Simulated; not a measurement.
```
Na Cu S
1.0
     5.20857    0.00000    0.00000
     0.00000    5.23437    0.00000
     0.00000    0.00000   12.56819
Na Cu S
4 8 8
Direct
  0.50000 0.00000 0.00000
  0.00000 0.50000 0.00000
  0.00000 0.00000 0.50000
  0.50000 0.50000 0.50000
  0.25000 0.25000 0.25000
  0.75000 0.75000 0.25000
  0.75000 0.25000 0.75000
  0.25000 0.75000 0.75000
  0.75000 0.25000 0.25000
  0.25000 0.75000 0.25000
  0.25000 0.25000 0.75000
  0.75000 0.75000 0.75000
  0.00000 0.00000 0.14280
  0.50000 0.50000 0.14280
  0.50000 0.00000 0.64280
  0.00000 0.50000 0.64280
  0.50000 0.00000 0.35720
  0.00000 0.50000 0.35720
  0.00000 0.00000 0.85720
  0.50000 0.50000 0.85720
```

Space group Fmmm; built by placing these elements on a known structure type; not relaxed (largest force 0.8 eV/Å); computed pressure about 3 GPa in this cell; spin-polarised, but the moments vanished.

All numbers below come from DFT, PAW plane waves, r2SCAN.

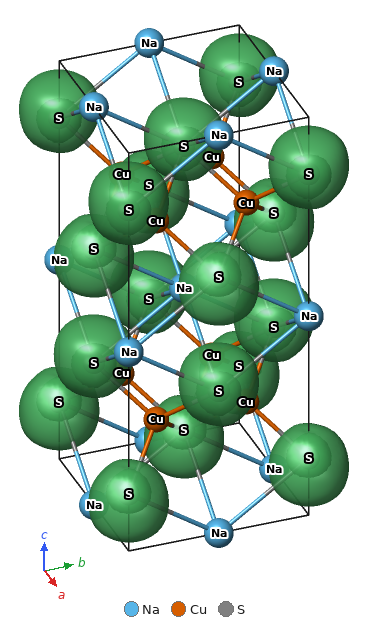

NaCu2S2. Isosurface of the electron localisation function at 0.75 (green), seen at an oblique angle. Core shells are left out. Sticks mark near contacts.

In a PAW calculation such maps are meaningful between the atoms, not at the nuclei.

### Where are the electrons localised?

The surface consists of eight regions wrapped around S (the valence shell of each), counted in one cell of 20 atoms. Regions shared between cells count once.

Values along some short contacts:
Cu–S (2.29 Å): the ELF peaks at about 0.80 in the valence shell of S, 0.8 Å from its nucleus, and is about 0.45 at the midpoint. Na–S (3.16 Å): the ELF peaks at about 0.85 in the valence shell of S, 0.8 Å from its nucleus, and is about 0.35 at the midpoint (an ionic contact with no shared pair).

### What Bader charges does the calculation give?

Electrons move from Na and Cu towards S. Bader charges: Na +0.88, Cu +0.53 and S −0.97 e.

The run behind this (5 atoms in its input) took 5.5 min of wall time on one thread (processor not recorded). The program was a development build.
